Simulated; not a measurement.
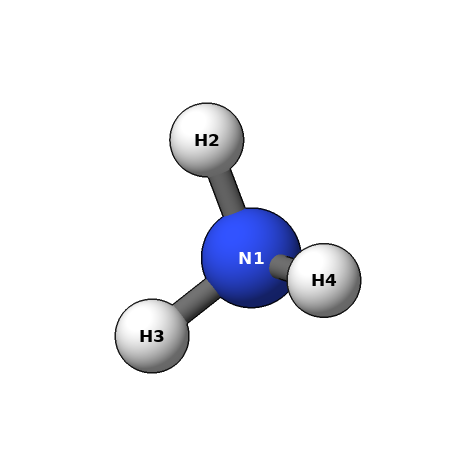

The questions are on Mulliken charges. Computed geometry: PBE0-D4/def2-TZVP optimisation. Method: RKS PBE0-D4/def2-TZVP.

List the Mulliken charges.

```csv
atom,value (e)
N1,−0.70
H2,0.23
H3,0.23
H4,0.23
```

Mulliken values depend strongly on the basis set and can even reverse the polarity of a bond.

Run time: the PBE0-D4/def2-TZVP vibrational analysis behind this (4 atoms in its input) took 2.5 s of wall time on 4 threads of Arm Neoverse V1. The host was shared with other jobs. The program was a development build.
